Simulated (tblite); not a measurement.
**Geometry relaxation, with input and output: C36H30BI**

The run: geometry relaxation of C36H30BI, SMILES c1ccc([B-](c2ccccc2)(c2ccccc2)c2ccccc2)cc1.c1ccc([I+]c2ccccc2)cc1. Method and program: GFN2-xTB geometry optimisation, gas phase (tblite 0.8.0).

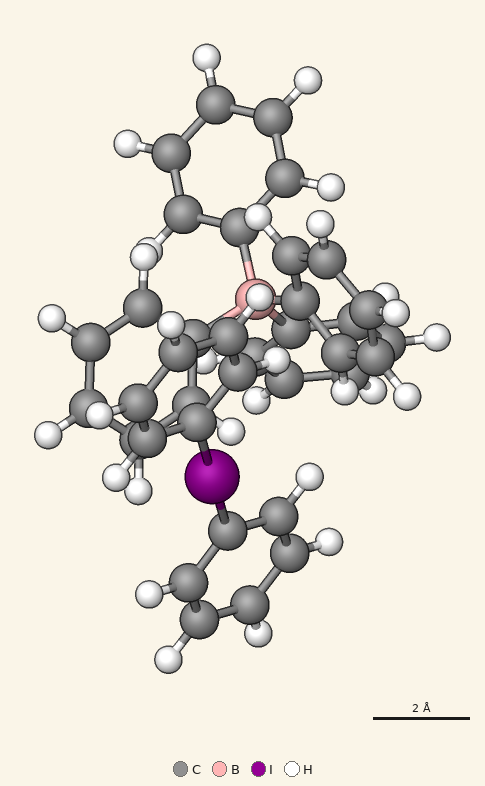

The input geometry (ball-and-stick view, seen at an oblique angle). Bond lengths as drawn: B–C 1.62 Å, C–C 1.39 to 1.42 Å, C–H 1.07 to 1.09 Å and C–I 2.11 Å.

### Input
```
{"job": {"kind": "relax", "xc": "GFN2-xTB", "basis": "xTB"}, "charge": 0, "multiplicity": 1}
C     -4.444700     5.766700    -2.237300
C     -3.402800     5.684100    -3.157400
C     -2.104300     5.369200    -2.710000
C     -1.860000     5.104800    -1.355600
B     -0.349700     4.844900    -0.822400
C      0.549100     4.031200    -1.898700
C     -0.017400     3.008600    -2.683300
C      0.779700     2.243500    -3.536700
C      2.156700     2.452800    -3.596600
C      2.740500     3.420300    -2.778400
C      1.951900     4.188600    -1.922100
C     -0.299200     3.908900     0.494600
C      0.768100     4.022200     1.414300
C      0.869800     3.153600     2.498500
C     -0.075200     2.143100     2.673900
C     -1.101300     1.974500     1.749100
C     -1.199700     2.840500     0.650200
C      0.207500     6.337700    -0.553300
C     -0.039900     6.985900     0.681000
C      0.363500     8.308300     0.887200
C      0.971500     9.026300    -0.143400
C      1.167600     8.423900    -1.389800
C      0.773700     7.103900    -1.594200
C     -2.923300     5.252000    -0.433200
C     -4.206800     5.569300    -0.875500
C     -4.904800     0.256500    -0.067300
C     -4.147200     0.962400    -1.018600
C     -2.751200     0.904700    -0.984000
C     -2.102100     0.152200    -0.000500
I      0.002700     0.033600     0.028900
C      2.109500    -0.084700     0.048200
C      2.750000    -0.875000     1.006800
C      4.146100    -0.977000     1.003100
C      4.899100    -0.295800     0.045100
C      4.252700     0.488600    -0.925900
C      2.856800     0.590400    -0.924500
C     -2.855800    -0.560400     0.938700
C     -4.251400    -0.501400     0.906900
H     -5.445800     6.009900    -2.577600
H     -3.586800     5.872300    -4.199600
H     -1.308100     5.351500    -3.434400
H     -1.070400     2.782700    -2.621700
H      0.328600     1.471000    -4.152200
H      2.770200     1.856600    -4.259500
H      3.812100     3.567000    -2.800100
H      2.443000     4.902500    -1.271500
H      1.542700     4.772300     1.278100
H      1.681300     3.264200     3.208600
H      0.007800     1.464600     3.517300
H     -1.808600     1.167100     1.862200
H     -1.981800     2.652200    -0.075600
H     -0.544400     6.471100     1.481500
H      0.181200     8.783000     1.840000
H      1.274700    10.047300     0.012000
H      1.616300     8.986600    -2.195700
H      0.894400     6.678500    -2.588300
H     -2.747200     5.142400     0.630700
H     -5.013100     5.672500    -0.164300
H     -5.979800     0.299500    -0.091900
H     -4.649200     1.547400    -1.779500
H     -2.176900     1.445900    -1.722300
H      2.178800    -1.410500     1.748600
H      4.648200    -1.584700     1.748800
H      5.976200    -0.369900     0.041000
H      4.837200     1.014500    -1.669000
H      2.355200     1.191300    -1.671200
H     -2.356100    -1.151800     1.697700
H     -4.831100    -1.053200     1.646100
```

The first line tells a small driver script what to run in tblite; the rest is the geometry in Å.

Run as:
```bash
OMP_NUM_THREADS=8 python <driver script> task.json out
```

### Log
```
step      E/eV     max force
  0   -2643.41442    3.009
  1   -2643.81455    1.769
  2   -2644.05891    1.445
  3   -2644.21950    1.065
  4   -2644.30577    0.806
  5   -2644.41917    0.528
  6   -2644.50072    0.432
  7   -2644.55191    0.419
  8   -2644.58616    0.369
  9   -2644.61820    0.293
 10   -2644.64342    0.230
 11   -2644.65963    0.185
 12   -2644.67111    0.198
 13   -2644.68331    0.233
 14   -2644.69609    0.191
 15   -2644.70669    0.132
 16   -2644.71564    0.125
 17   -2644.72508    0.156
 18   -2644.73468    0.162
 19   -2644.74230    0.112
 20   -2644.74736    0.111
 21   -2644.75137    0.103
 22   -2644.75562    0.110
 23   -2644.75940    0.120
 24   -2644.76218    0.116
 25   -2644.76477    0.100
 26   -2644.76825    0.144
 27   -2644.77269    0.151
 28   -2644.77679    0.118
 29   -2644.77940    0.095
 30   -2644.78035    0.089
 31   -2644.78292    0.059
 32   -2644.78346    0.053
 33   -2644.78486    0.058
 34   -2644.78558    0.058
 35   -2644.78637    0.050
 36   -2644.78735    0.048
 37   -2644.78855    0.057
 38   -2644.78988    0.064
 39   -2644.79129    0.062
 40   -2644.79280    0.057
 41   -2644.79435    0.060
 42   -2644.79592    0.061
 43   -2644.79758    0.060
 44   -2644.79936    0.063
 45   -2644.80115    0.064
 46   -2644.80282    0.057
 47   -2644.80446    0.068
 48   -2644.80623    0.067
 49   -2644.80805    0.062
 50   -2644.80981    0.083
 51   -2644.81146    0.076
 52   -2644.81322    0.066
 53   -2644.81507    0.070
 54   -2644.81671    0.059
 55   -2644.81803    0.061
 56   -2644.81933    0.059
 57   -2644.82094    0.069
 58   -2644.82285    0.080
 59   -2644.82477    0.070
 60   -2644.82657    0.061
 61   -2644.82845    0.072
 62   -2644.83060    0.083
 63   -2644.83275    0.068
 64   -2644.83483    0.069
 65   -2644.83686    0.071
 66   -2644.83937    0.093
 67   -2644.84181    0.093
 68   -2644.84396    0.078
 69   -2644.84571    0.074
 70   -2644.84762    0.065
 71   -2644.84987    0.089
 72   -2644.85227    0.089
 73   -2644.85429    0.081
 74   -2644.85623    0.078
 75   -2644.85825    0.068
 76   -2644.86052    0.074
 77   -2644.86233    0.065
 78   -2644.86452    0.075
 79   -2644.86766    0.095
 80   -2644.87277    0.131
 81   -2644.87989    0.154
 82   -2644.88743    0.126
 83   -2644.89142    0.185
 84   -2644.89960    0.137
 85   -2644.90518    0.158
 86   -2644.91202    0.098
 87   -2644.91722    0.119
 88   -2644.92388    0.141
 89   -2644.92981    0.122
 90   -2644.93510    0.100
 91   -2644.93853    0.123
 92   -2644.94208    0.159
 93   -2644.94653    0.133
 94   -2644.95946    0.101
 95   -2644.96546    0.126
 96   -2644.97324    0.155
 97   -2644.97878    0.165
 98   -2644.98626    0.147
 99   -2644.99323    0.135
100   -2644.99963    0.121
101   -2645.00494    0.117
102   -2645.00978    0.103
103   -2645.01390    0.103
104   -2645.01717    0.104
105   -2645.02044    0.093
106   -2645.02461    0.090
107   -2645.02915    0.121
108   -2645.03311    0.109
109   -2645.03641    0.096
110   -2645.03956    0.084
111   -2645.04290    0.076
112   -2645.04620    0.081
113   -2645.04939    0.108
114   -2645.05254    0.103
115   -2645.05567    0.090
116   -2645.05855    0.102
117   -2645.06094    0.092
118   -2645.06279    0.088
119   -2645.06444    0.078
120   -2645.06610    0.069
121   -2645.06788    0.064
122   -2645.06992    0.073
123   -2645.07234    0.077
124   -2645.07515    0.104
125   -2645.07821    0.110
126   -2645.08113    0.089
127   -2645.08361    0.072
128   -2645.08576    0.073
129   -2645.08791    0.082
130   -2645.09030    0.093
131   -2645.09267    0.065
132   -2645.09460    0.071
133   -2645.09613    0.071
134   -2645.09762    0.064
135   -2645.09920    0.069
136   -2645.10064    0.049
137   -2645.10160    0.041
138   -2645.10230    0.041
139   -2645.10299    0.048
140   -2645.10371    0.048
141   -2645.10435    0.036
142   -2645.10496    0.035
143   -2645.10571    0.040
144   -2645.10663    0.052
145   -2645.10759    0.057
146   -2645.10852    0.053
147   -2645.10954    0.051
148   -2645.11087    0.058
149   -2645.11253    0.066
150   -2645.11428    0.064
151   -2645.11590    0.066
152   -2645.11742    0.058
153   -2645.11886    0.061
154   -2645.12014    0.059
155   -2645.12126    0.054
156   -2645.12235    0.048
157   -2645.12352    0.043
158   -2645.12473    0.059
159   -2645.12593    0.067
160   -2645.12720    0.072
161   -2645.12872    0.070
162   -2645.13035    0.060
163   -2645.13182    0.055
164   -2645.13308    0.066
165   -2645.13440    0.080
166   -2645.13590    0.064
167   -2645.13735    0.057
168   -2645.13849    0.048
169   -2645.13943    0.062
170   -2645.14032    0.057
171   -2645.14119    0.040
172   -2645.14194    0.037
173   -2645.14260    0.044
174   -2645.14326    0.049
175   -2645.14389    0.033
176   -2645.14441    0.028
177   -2645.14487    0.030
178   -2645.14538    0.044
179   -2645.14606    0.044
180   -2645.14676    0.040
181   -2645.14730    0.040
182   -2645.14768    0.032
183   -2645.14804    0.030
184   -2645.14847    0.031
185   -2645.14886    0.030
186   -2645.14915    0.024
187   -2645.14938    0.024
188   -2645.14963    0.031
189   -2645.14992    0.030
190   -2645.15023    0.027
191   -2645.15056    0.028
192   -2645.15096    0.030
193   -2645.15142    0.032
194   -2645.15187    0.031
195   -2645.15225    0.033
196   -2645.15263    0.036
197   -2645.15308    0.036
198   -2645.15362    0.030
199   -2645.15405    0.026
200   -2645.15436    0.024
201   -2645.15461    0.027
202   -2645.15488    0.030
203   -2645.15517    0.029
204   -2645.15544    0.025
205   -2645.15569    0.024
206   -2645.15594    0.020
207   -2645.15618    0.024
208   -2645.15640    0.027
209   -2645.15659    0.025
210   -2645.15679    0.019
```

### Key numbers

| quantity | value |
| --- | --- |
| outcome | converged |
| total energy | −2645.1568 eV |
| HOMO | −8.99 eV |
| LUMO | −8.89 eV |
| point group | C1 |
| dipole moment | 8.84 D |
| hardware | 8 CPU threads, shared host |
| wall time | 31 s (CPU time 52 s) |
| peak memory | 0.19 GiB |

Hardware: 8 threads of Arm Neoverse N1. The machine was shared with other jobs.
